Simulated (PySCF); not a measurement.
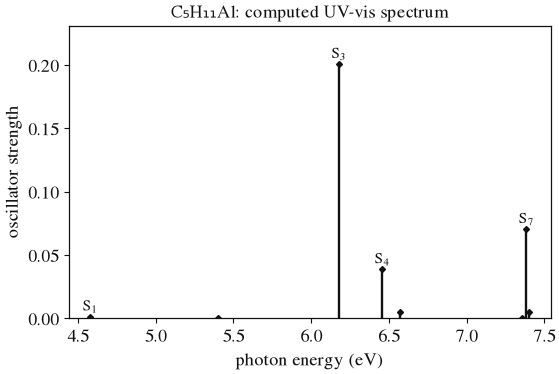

Computed absorption of C₅H₁₁Al, SMILES C=[CH][AlH][CH](C)C, singlet. Vertical TDDFT excitations, CAM-B3LYP/def2-SVPD with PySCF, at a GFN2-xTB geometry (no frequency check), gas phase. The lowest 8 singlet states are shown.

Q: Where is the lowest singlet, and is it bright?

A: S1 lies at 4.58 eV (271 nm) with f = 0.001, mainly HOMO → LUMO (96 %); it is dark or nearly so.

Q: Which of the computed transitions is the brightest, and what character does the calculation give it?

A: S3 at 6.18 eV (201 nm), f = 0.201, mainly HOMO−1 → LUMO (98 %).

Q: List the transitions behind the spectrum.

A:
```csv
state,E (eV),λ (nm),f,main character
S1,4.58,271,0.001,HOMO → LUMO (96 %)
S2,5.40,229,0.000,HOMO−2 → LUMO (92 %)
S3,6.18,201,0.201,HOMO−1 → LUMO (98 %)
S4,6.46,192,0.039,HOMO → LUMO+1 (83 %)
S5,6.57,189,0.005,HOMO → LUMO+2 (54 %)
S6,7.35,169,0.000,HOMO−2 → LUMO+2 (45 %)
S7,7.38,168,0.070,HOMO → LUMO+3 (46 %)
S8,7.40,168,0.005,HOMO−3 → LUMO (90 %)
```

Known limits of this run: the tight-binding geometry is rougher than a DFT one and adds to the error; one conformer of a flexible molecule; core orbitals are frozen in the response.

Time and hardware: the TDDFT CAM-B3LYP/def2-SVPD run behind this (17 atoms in its input) needed 89 s of wall time on one thread (processor not recorded).
